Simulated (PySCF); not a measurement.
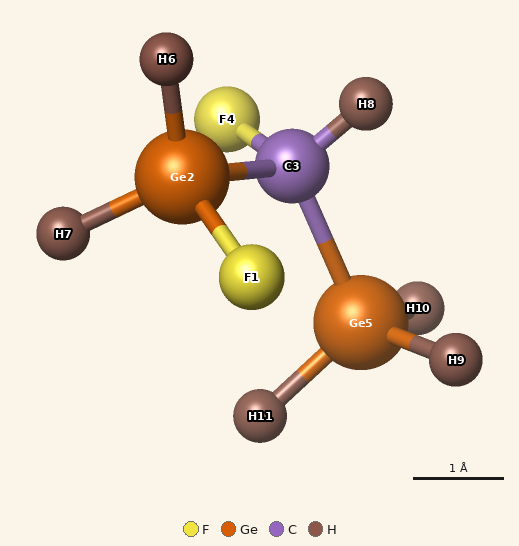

Figure 1. The input geometry of the first run (ball-and-stick view, seen at a tilt; atoms are numbered from 1 in the order of the input). Sticks mark near contacts.

**Two runs on CH₆F₂Ge₂**

System: CH₆F₂Ge₂.
Method of the first run: GIAO PBE0/STO-3G NMR shielding, non-relativistic, gas phase (PySCF 2.14.0).

The geometry comes from this level: PBE0-D3(BJ)/def2-SVP. Text and figures count atoms from 1; the logs count them from 0 in places.

### Input file, the first run
```
{"job": {"kind": "nmr", "xc": "PBE0", "basis": "STO-3G", "pop": true}, "charge": 0, "multiplicity": 1}
F      1.463831    -0.630509    -1.683040
Ge     1.565694    -0.578251     0.064268
C      0.070259     0.573750     0.606709
F     -0.164330     0.324867     1.955892
Ge    -1.582719     0.234230    -0.428993
H      2.953732    -0.011392     0.402387
H      1.353369    -2.010005     0.575242
H      0.349555     1.635390     0.492111
H     -1.431540     0.818988    -1.840206
H     -2.745122     0.912980     0.314364
H     -1.827260    -1.282087    -0.498374
```

The first line tells a small driver script what to run in PySCF; the rest is the geometry in Å.

Hardware: 1 CPU thread, shared host.

### Output (the first run)
```
coarse grid: 45448 points
cycle   1  E = -4343.3378354544  dE = -4.593e+00  |g| = 6.156e-01  |ddm| = 3.820e+00
cycle   2  E = -4343.4183187071  dE = -8.048e-02  |g| = 4.867e-01  |ddm| = 2.076e+00
cycle   3  E = -4343.5043612798  dE = -8.604e-02  |g| = 9.594e-02  |ddm| = 9.611e-01
cycle   4  E = -4343.5078486908  dE = -3.487e-03  |g| = 2.184e-02  |ddm| = 1.935e-01
cycle   5  E = -4343.5080095653  dE = -1.609e-04  |g| = 6.015e-03  |ddm| = 3.919e-02
cycle   6  E = -4343.5080214567  dE = -1.189e-05  |g| = 1.289e-03  |ddm| = 9.982e-03
cycle   7  E = -4343.5080220474  dE = -5.907e-07  |g| = 2.878e-04  |ddm| = 2.417e-03
final grid: 92728 points
cycle   8  E = -4343.5080308735  dE = -2.084e-08  |g| = 2.462e-04  |ddm| = 1.090e-03
cycle   9  E = -4343.5080308776  dE = -4.105e-09  |g| = 2.323e-04  |ddm| = 8.492e-04
cycle  10  E = -4343.5080308993  dE = -2.171e-08  |g| = 1.842e-05  |ddm| = 4.040e-04
cycle  11  E = -4343.5080308994  dE = -1.110e-10  |g| = 2.504e-06  |ddm| = 3.231e-05
converged SCF energy = -4343.5080308994

GIAO shielding tensors (ppm)
atom      isotropic    diamagn.    paramagn.     s11        s22        s33       span
  0 F      569.825     454.129     115.697    372.685    637.200    699.590    326.904
  1 Ge    2023.114    2732.089    -708.975   1895.221   1937.199   2236.922    341.701
  2 C      191.135     247.786     -56.651    143.746    167.194    262.466    118.720
  3 F      477.215     454.371      22.844    426.991    478.297    526.357     99.366
  4 Ge    2173.489    2730.350    -556.861   2106.429   2171.534   2242.504    136.074
  5 H       30.210      30.720      -0.510     24.350     25.312     40.968     16.618
  6 H       30.040      31.652      -1.612     23.988     26.052     40.082     16.094
  7 H       30.472      30.889      -0.417     25.950     28.949     36.517     10.567
  8 H       30.801      31.272      -0.471     24.380     26.700     41.323     16.943
  9 H       30.576      30.557       0.018     23.968     25.796     41.962     17.994
 10 H       30.730      31.853      -1.123     24.066     27.310     40.813     16.747
```

The second run used a changed input.

### The two runs side by side

| quantity | the first run | the second run |
| --- | --- | --- |
| outcome | converged | converged |
| total energy (hartree) | −4343.508031 | −4394.750945 |
| HOMO (eV) | −3.88 | −8.25 |
| LUMO (eV) | 5.81 | −0.44 |
| dipole moment (D) | 0.27 | 0.95 |
| shielding of F1 (ppm) | 569.8 | 424.4 |
| shielding of Ge2 (ppm) | 2023.1 | 1367.5 |
| shielding of C3 (ppm) | 191.1 | 104.7 |
| shielding of F4 (ppm) | 477.2 | 467.8 |
| shielding of Ge5 (ppm) | 2173.5 | 1585.6 |
| shielding of H6 (ppm) | 30.2 | 25.6 |
| shielding of H8 (ppm) | 30.5 | 26.0 |
| SCF iterations | 11 | 12 |
| basis functions | 57 | 225 |
| wall time (shared host) | 8.3 s | 47 s |

What was changed in the input?

The change (lines with − go, lines with + come):
```diff
-"basis": "STO-3G"
+"basis": "def2-TZVP"
```

The total energy of the second run is 32155.4 kcal/mol lower, which measures the change of settings and not a stability. The HOMO goes from −3.88 to −8.25 eV. The LUMO goes from 5.81 to −0.44 eV. The dipole moment goes from 0.27 to 0.95 D. Of all shieldings, the largest change is that of Ge2, by −655.6 ppm. The SCF takes 12 iterations against 11. The basis functions go from 57 to 225.

### Output (the second run)
```
coarse grid: 45448 points
cycle   1  E = -4394.6157168153  dE = -9.565e-01  |g| = 1.128e+00  |ddm| = 2.558e+00
cycle   2  E = -4394.4053196448  dE =  2.104e-01  |g| = 1.692e+00  |ddm| = 1.289e+00
cycle   3  E = -4394.7443435179  dE = -3.390e-01  |g| = 2.256e-01  |ddm| = 8.631e-01
cycle   4  E = -4394.7507693366  dE = -6.426e-03  |g| = 3.867e-02  |ddm| = 1.226e-01
cycle   5  E = -4394.7509325612  dE = -1.632e-04  |g| = 1.316e-02  |ddm| = 2.534e-02
cycle   6  E = -4394.7509599780  dE = -2.742e-05  |g| = 4.062e-03  |ddm| = 1.059e-02
cycle   7  E = -4394.7509624134  dE = -2.435e-06  |g| = 7.707e-04  |ddm| = 2.393e-03
final grid: 92728 points
cycle   8  E = -4394.7509444940  dE =  5.863e-08  |g| = 1.110e-03  |ddm| = 1.915e-03
cycle   9  E = -4394.7509441897  dE =  3.043e-07  |g| = 1.701e-03  |ddm| = 1.606e-03
cycle  10  E = -4394.7509447254  dE = -5.357e-07  |g| = 1.030e-04  |ddm| = 9.457e-04
cycle  11  E = -4394.7509447271  dE = -1.691e-09  |g| = 1.606e-05  |ddm| = 6.340e-05
cycle  12  E = -4394.7509447271  dE = -5.093e-11  |g| = 2.928e-06  |ddm| = 1.251e-05
converged SCF energy = -4394.7509447271

GIAO shielding tensors (ppm)
atom      isotropic    diamagn.    paramagn.     s11        s22        s33       span
  0 F      424.360     470.944     -46.585    393.922    415.676    463.482     69.560
  1 Ge    1367.479    2758.273   -1390.794   1277.617   1331.781   1493.039    215.422
  2 C      104.718     240.775    -136.057     44.503     79.218    190.433    145.931
  3 F      467.788     465.583       2.205    411.601    471.195    520.568    108.967
  4 Ge    1585.616    2759.541   -1173.925   1516.357   1574.805   1665.685    149.328
  5 H       25.591      27.423      -1.832     19.565     20.678     36.530     16.965
  6 H       25.904      27.996      -2.092     20.896     21.111     35.707     14.811
  7 H       26.003      28.930      -2.927     24.117     26.001     27.890      3.773
  8 H       27.184      28.583      -1.399     20.858     22.880     37.813     16.955
  9 H       27.083      28.234      -1.151     21.047     22.030     38.171     17.124
 10 H       27.150      28.865      -1.715     20.719     23.580     37.152     16.433
```

For both runs: Spin–orbit coupling is left out, which matters for the heavy atoms.
